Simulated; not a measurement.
Single-point calculation, with input and output: ScNiN3O6 (part 1 of 2)

System: ScNiN3O6 (R3, 11 atoms in the cell).
Method: DFT with r2SCAN, PAW plane waves, U = 6.96 eV, J = 0.87 eV on Ni d, no spin polarisation.

The structure is a generated one, with these elements put on the sites of a known structure type; it need not be a known phase. Figures and captions count atoms from 1; the log counts them from 0 in places.

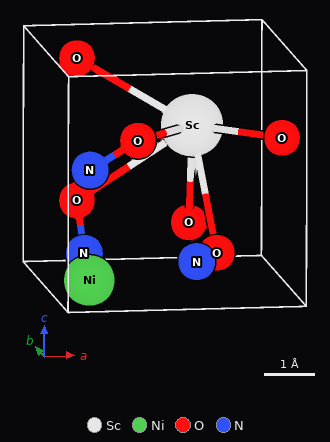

Fig. 1: The input geometry (ball-and-stick view of the cell of the calculation, seen slightly off an axis).

### The input
```yaml
crystal:
  lattice:
    - [3.49478543, 2.01771554, 2.80259792]
    - [-3.49478543, 2.01771554, 2.80259792]
    - [0.0, -4.03543208, 2.80259792]
  atoms:
    - { symbol: Sc, position: [0.6396, 0.6395, 0.6396] }
    - { symbol: Ni, position: [0.1096, 0.1095, 0.1096] }
    - { symbol: O, position: [0.9275, 0.1641, 0.6814] }
    - { symbol: O, position: [0.6814, 0.9275, 0.1641] }
    - { symbol: O, position: [0.1641, 0.6814, 0.9275] }
    - { symbol: "N", position: [0.1245, 0.1745, 0.5631] }
    - { symbol: "N", position: [0.5631, 0.1245, 0.1745] }
    - { symbol: "N", position: [0.1745, 0.5631, 0.1245] }
    - { symbol: O, position: [0.3232, 0.1657, 0.6846] }
    - { symbol: O, position: [0.6846, 0.3232, 0.1657] }
    - { symbol: O, position: [0.1657, 0.6846, 0.3232] }
  symmetry: { tolerance: 0.0003 }
kpoints:
  mp_grid: { grid: [6, 6, 6], shift: [0, 0, 0] }
  band_path:
    path:
      - [0.0, 0.0, 0.0]
      - [0.49999997, 3.0e-08, -4.0e-08]
      - [0.49999995, -0.49999995, 0.50000009]
      - [0.48821806, -0.51178183, 0.4882182]
      - [0.48821812, 0.48821812, 0.48821812]
      - [0.0, 0.0, 0.0]
      - [0.49999995, -0.49999995, 0.0]
    npoints: 11
magnetization:
  spin_polarized: false
scf:
  occupations: { method: fermi_dirac, width: 0.0706 }
  lower_state_search: "off"
  max_iter: 200
hamiltonian:
  pseudopotentials: { kind: paw }
  xc: r2scan
  hubbard:
    projectors: all-electron-ortho-atomic
    sites: [{ species: Ni, l: d, u: 6.96, j: 0.87 }]
basis:
  ecutwfc: 500
  fft_grid_basis: typed
output:
  forces: true
  stress: true
  eigenvalues: true
  bader: true
  populations: true
  elf: true
  write_potential: true
  volumetric_format: npy
  dos:
    e_range: [-12, 8]
    de: 0.05
    projected: { site_lists: { "N": ["N"], Ni: [Ni], O: [O], Sc: [Sc] } }
  write_density: true
checkpoint:
  read: saved_state
```

Run as:
```bash
dft run input.yaml --threads 1 --pin off --max-ram 2560MiB --backend cpu --events-out ev --progress --plain --runs-dir out
```

### Output
```
Warning: the atoms were moved onto the symmetric positions of the space group found under crystal.symmetry.tolerance 3.0e-4 (fractional; no operation is sought that the atoms, as they stand in a round, miss by more than twice it, and no atom is moved by as much as it), and the run uses the moved positions. Before a round's move an operation carried an atom to 5.72e-4 Å from where it should land, the largest such distance. Atom 0 (counting from 0) moved farthest, by 4.04e-4 Å; the longest move in fractions of the cell, of whichever atom, is 0.27 of the tolerance, in 1 round. To run the atoms as typed, lower crystal.symmetry.tolerance until the operations that they miss are no longer found, or set crystal.symmetry.detect: false (a key that needs symmetry detection or time reversal refuses this as the deck is read). The positions used, in the order of the run's atom list: position: [0.6395666666666666, 0.6395666666666666, 0.6395666666666666]; position: [0.10956666666666667, 0.10956666666666667, 0.10956666666666667]; position: [0.9275, 0.16410000000000002, 0.6814]; position: [0.6814, 0.9275, 0.1641]; position: [0.1641, 0.6814000000000001, 0.9275]; position: [0.1245, 0.1745, 0.5631]; position: [0.5631, 0.12449999999999994, 0.1745]; position: [0.1745, 0.5631, 0.1245]; position: [0.3232, 0.16570000000000004, 0.6846]; position: [0.6846, 0.3232, 0.1657]; position: [0.1657, 0.6846, 0.3232]; The lattice was moved too: crystal.lattice misses the space group found at crystal.symmetry.tolerance 3.0e-4 in a digit that the deck types, which is why this is a warning: making the lattice exact moves one of its numbers by a whole unit of that number's last typed decimal, or more. The operation that it misses by the most changes a squared length by the fraction 5.27e-7. The run uses the lattice that is a stretch of the typed one, with no rotation, onto the one that keeps every operation to a double's rounding (on a very oblique basis the stretch itself rounds by more); the deck's lattice vector that moved farthest moved by 7.70e-7 Å. To run the lattice as typed, set crystal.symmetry.tolerance under 5.26e-7, the least fraction by which an operation that the lattice misses changes a squared length (the same key also sets how far an atom may lie from its image, so lowering it can lose operations that the atoms keep only within it), or set crystal.symmetry.detect: false, as for the atoms. crystal.lattice made exact, in Å and degrees: [[3.4947859189258055, 2.017715424385269, 2.8025980399907944], [-3.4947859189258055, 2.017715424385269, 2.8025980399907944], [0.0, -4.035431348770502, 2.8025976800184567]]. Pasted over the deck's crystal.lattice, beside positions in fractional coordinates, it runs the same cell (given as lengths and angles, that cell in the form's own orientation, a rigid turn of the misfit's size from the one run here, for which a checkpoint.post_process_only pass over this run's state can be refused: where this run relaxes nothing, give such a pass this deck's own crystal.lattice, as typed; behind a relaxation, as crystal.lattice, the state's own cell, identity.cell in its checkpoint.json), and a matrix so pasted ends this notice, except on a very skew basis of the lattice, where the rounding of the pasted numbers themselves can read as a misfit: the cell is then moved again, and that move is told again. The lattice as run is in this notice's lattice.as_run_ang field (Run.prep()["deck_notices"] in Python, the deck_notice line of an events file, deck_notices of dft run --dry-run=json, or deck_notices in record.json in the deck's checkpoint.write directory).
Sc: projections on atomic orbitals take those of the free atom [Ne] 3s2 3p6 3d1 4s2, of charge +0.00 (hamiltonian.pseudopotentials.projection_atoms); the dataset's partial waves leave at most 3.7e-7 of an orbital's norm unspanned inside its sphere
Ni: projections on atomic orbitals take those of the free atom [Ne] 3s2 3p6 3d8 4s2, of charge +0.00 (hamiltonian.pseudopotentials.projection_atoms); the dataset's partial waves leave at most 1.6e-6 of an orbital's norm unspanned inside its sphere
O: projections on atomic orbitals take those of the free atom [He] 2s2 2p4, of charge +0.00 (hamiltonian.pseudopotentials.projection_atoms); the dataset's partial waves leave at most 1.9e-8 of an orbital's norm unspanned inside its sphere
N: projections on atomic orbitals take those of the free atom [He] 2s2 2p3, of charge +0.00 (hamiltonian.pseudopotentials.projection_atoms); the dataset's partial waves leave at most 9.3e-9 of an orbital's norm unspanned inside its sphere
Engine: dft, aarch64-unknown-linux-gnu
Pseudopotentials: kind: paw
Pseudopotential: Sc, paw, valence charge 11, recommended cutoff 500 eV (meta_gga), Sc.paw
Pseudopotential: Ni, paw, valence charge 18, recommended cutoff 500 eV (meta_gga), Ni.paw
Pseudopotential: O, paw, valence charge 6, recommended cutoff 500 eV (meta_gga), O.paw
Pseudopotential: N, paw, valence charge 5, recommended cutoff 500 eV (meta_gga), N.paw
Functional definition: r2SCAN
  parameter k0 = 0.174
  parameter k1 = 0.065
  parameter a1 = 4.9479
  exchange = r2scan_x(k0 = k0, k1 = k1, a1 = a1)
  correlation = r2scan_c
Crystal: 11 atoms, lattice volume = 118.575 Å³
Basis set: ecut = 500 eV, 2987 PW (Γ), exchange–correlation on 144×144×144 points (64 copies of the dense FFT grid, shifted against one another)
Bands: 51, of which v1, the nominal top of the filled ones, is band 40 counted from 1 (39 counted from 0)
Symmetry: 3 space group operations
Space group: R3 (ITA 146), of the structure as read, at distance tolerance 1.5e-3 Å
k-points: 40 of 216 (time reversal used)
Non-local potential: Sc, projectors of the file, l = 0: 3, l = 1: 2, l = 2: 3, l = 3: 1
Non-local potential: Ni, projectors of the file, l = 0: 3, l = 1: 2, l = 2: 3, l = 3: 1
Non-local potential: O, projectors of the file, l = 0: 2, l = 1: 2, l = 2: 1
Non-local potential: N, projectors of the file, l = 0: 2, l = 1: 2, l = 2: 1
PAW form: soft (Blöchl's): semilocal exchange-correlation on the pseudo side does not see the compensation charge
PAW frozen core: Sc, regenerated for the run's functional (the file was generated under x = pbe(κ = 0.804, μ = 0.2195149727645171), c = pbe(β = 0.06672455060314922))
PAW frozen core: Ni, regenerated for the run's functional (the file was generated under x = pbe(κ = 0.804, μ = 0.2195149727645171), c = pbe(β = 0.06672455060314922))
PAW frozen core: O, regenerated for the run's functional (the file was generated under x = pbe(κ = 0.804, μ = 0.2195149727645171), c = pbe(β = 0.06672455060314922))
PAW frozen core: N, regenerated for the run's functional (the file was generated under x = pbe(κ = 0.804, μ = 0.2195149727645171), c = pbe(β = 0.06672455060314922))
PAW one-centre angular grid: Sc, 590 points (default); XC on 160 Gauss nodes
PAW one-centre angular grid: Ni, 590 points (default); XC on 160 Gauss nodes
PAW one-centre angular grid: O, 302 points (default); XC on 160 Gauss nodes
PAW one-centre angular grid: N, 302 points (default); XC on 160 Gauss nodes
Initial density: read from a saved state, or passed on in memory by an earlier SCF of this step, an earlier step, the calling program or the single point that the run made first
Initial wavefunctions: pseudopotential atomic-orbital guess
Functional: x = r2scan, c = r2scan; τ floored in thin density (d = 2e-4 eV/Å³)
iter 1 solved again at ethr=6.59e-5 eV; its pass at ethr=3.10e-3 eV (dr2=5.27e-2 eV) is discarded
SCF iter   1: F=-12532.526206 eV  HF=-12531.787940 eV  |F-HF|=7.38e-1  |Δ(HF+E_count)|=         —  Δρ=2.10e-2  dr2=4.98e-2  dr2_τ=4.66e-2  ethr=6.59e-5  ⟨swp⟩=2.0  Hψ=12030  notcnv=0
preconditioner: auto → LDOS  [metal: Δε(μ)=0.008 eV  Ē_g=11.411 eV  σ=0.071 eV  W_gap=0.03  n_scr=26 (ndim 8)  ℏωp=26.0 eV  f_vac=0.036  D(μ)=10.26/eV (n_scr^D=122)  β→1.0]
SCF iter   2: F=-12532.450367 eV  HF=-12532.567953 eV  |F-HF|=1.18e-1  |Δ(HF+E_count)|=   7.80e-1  Δρ=1.19e-2  dr2=1.34e-1  dr2_τ=2.06e-3  ethr=6.22e-5  ⟨swp⟩=2.2  Hψ=4250  notcnv=0  recentre
SCF iter   3: F=-12532.270494 eV  HF=-12532.537157 eV  |F-HF|=2.67e-1  |Δ(HF+E_count)|=   3.08e-2  Δρ=1.80e-2  dr2=3.34e-1  dr2_τ=1.16e-2  ethr=6.22e-5  ⟨swp⟩=2.1  Hψ=4243  notcnv=0
SCF iter   4: F=-12532.567036 eV  HF=-12532.566564 eV  |F-HF|=4.72e-4  |Δ(HF+E_count)|=   2.94e-2  Δρ=1.35e-3  dr2=9.61e-4  dr2_τ=1.79e-4  ethr=6.22e-5  ⟨swp⟩=2.8  Hψ=4200  notcnv=0
SCF iter   5: F=-12532.553680 eV  HF=-12532.567846 eV  |F-HF|=1.42e-2  |Δ(HF+E_count)|=   1.28e-3  Δρ=3.72e-3  dr2=1.65e-2  dr2_τ=1.86e-4  ethr=1.20e-6  ⟨swp⟩=2.8  Hψ=4024  notcnv=0
SCF iter   6: F=-12532.564190 eV  HF=-12532.567569 eV  |F-HF|=3.38e-3  |Δ(HF+E_count)|=   2.77e-4  Δρ=1.62e-3  dr2=3.76e-3  dr2_τ=5.46e-5  ethr=1.20e-6  ⟨swp⟩=2.0  Hψ=2473  notcnv=0
SCF iter   7: F=-12532.567186 eV  HF=-12532.567546 eV  |F-HF|=3.60e-4  |Δ(HF+E_count)|=   2.31e-5  Δρ=7.44e-4  dr2=5.73e-4  dr2_τ=1.30e-5  ethr=1.20e-6  ⟨swp⟩=1.0  Hψ=2200  notcnv=0
SCF iter   8: F=-12532.567159 eV  HF=-12532.567590 eV  |F-HF|=4.32e-4  |Δ(HF+E_count)|=   4.43e-5  Δρ=6.41e-4  dr2=5.46e-4  dr2_τ=5.81e-6  ethr=7.16e-7  ⟨swp⟩=1.0  Hψ=2200  notcnv=0
SCF iter   9: F=-12532.567519 eV  HF=-12532.567597 eV  |F-HF|=7.76e-5  |Δ(HF+E_count)|=   6.45e-6  Δρ=3.01e-4  dr2=1.21e-4  dr2_τ=2.97e-6  ethr=6.83e-7  ⟨swp⟩=1.0  Hψ=2200  notcnv=0
SCF iter  10: F=-12532.567513 eV  HF=-12532.567617 eV  |F-HF|=1.04e-4  |Δ(HF+E_count)|=   2.03e-5  Δρ=3.20e-4  dr2=1.32e-4  dr2_τ=2.17e-6  ethr=1.51e-7  ⟨swp⟩=1.0  Hψ=2200  notcnv=0
SCF iter  11: F=-12532.567627 eV  HF=-12532.567627 eV  |F-HF|=8.13e-7  |Δ(HF+E_count)|=   9.40e-6  Δρ=7.00e-5  dr2=3.43e-6  dr2_τ=5.43e-7  ethr=1.51e-7  ⟨swp⟩=1.0  Hψ=2200  notcnv=0
SCF iter  12: F=-12532.567571 eV  HF=-12532.567631 eV  |F-HF|=5.95e-5  |Δ(HF+E_count)|=   4.27e-6  Δρ=2.22e-4  dr2=6.86e-5  dr2_τ=4.96e-7  ethr=4.29e-9  ⟨swp⟩=2.0  Hψ=3534  notcnv=0
SCF iter  13: F=-12532.567626 eV  HF=-12532.567630 eV  |F-HF|=4.45e-6  |Δ(HF+E_count)|=   6.35e-7  Δρ=6.94e-5  dr2=6.70e-6  dr2_τ=1.44e-7  ethr=4.29e-9  ⟨swp⟩=2.0  Hψ=3495  notcnv=0
SCF iter  14: F=-12532.567619 eV  HF=-12532.567631 eV  |F-HF|=1.17e-5  |Δ(HF+E_count)|=   6.87e-7  Δρ=9.71e-5  dr2=1.32e-5  dr2_τ=9.19e-8  ethr=4.29e-9  ⟨swp⟩=1.0  Hψ=2040  notcnv=0
SCF iter  15: F=-12532.567630 eV  HF=-12532.567631 eV  |F-HF|=4.23e-7  |Δ(HF+E_count)|=   1.76e-7  Δρ=2.84e-5  dr2=6.89e-7  dr2_τ=4.33e-8  ethr=4.29e-9  ⟨swp⟩=1.0  Hψ=2040  notcnv=0
SCF iter  16: F=-12532.567631 eV  HF=-12532.567631 eV  |F-HF|=1.36e-8  |Δ(HF+E_count)|=   6.49e-8  Δρ=1.07e-5  dr2=8.12e-8  dr2_τ=9.58e-9  ethr=1.25e-10  ⟨swp⟩=7.2  Hψ=13946  notcnv=0
SCF 1 converged in 16 iterations: F = -12532.567631 eV  dr2 = 8.12e-8
  greatest PAW one-centre occupation: 1.004 electrons in one spin orbital (limit 2), on the Ni atom at site 1 (counted from 0), in its partial waves of l = 1
```

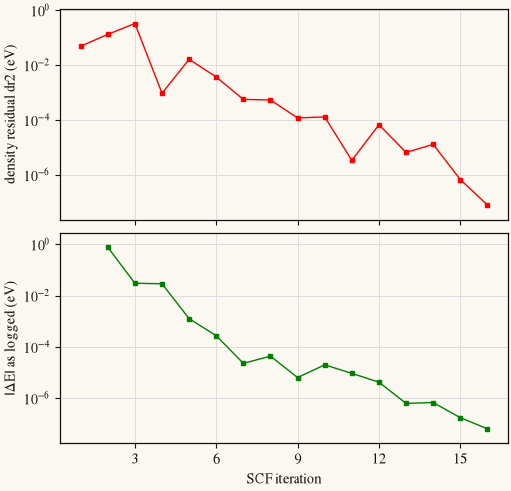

Fig. 2: Convergence of the self-consistent field: density residual dr2 and size of the energy change against the SCF iteration. The residual falls unevenly and jumps up by a factor of two or more 4 times on the way down.

Time and hardware: the run behind this (11 atoms in its input) took 4.5 min of wall time on one thread of Arm Neoverse V1, with a peak memory of 1 GiB. The host was shared, and the program was a development build.
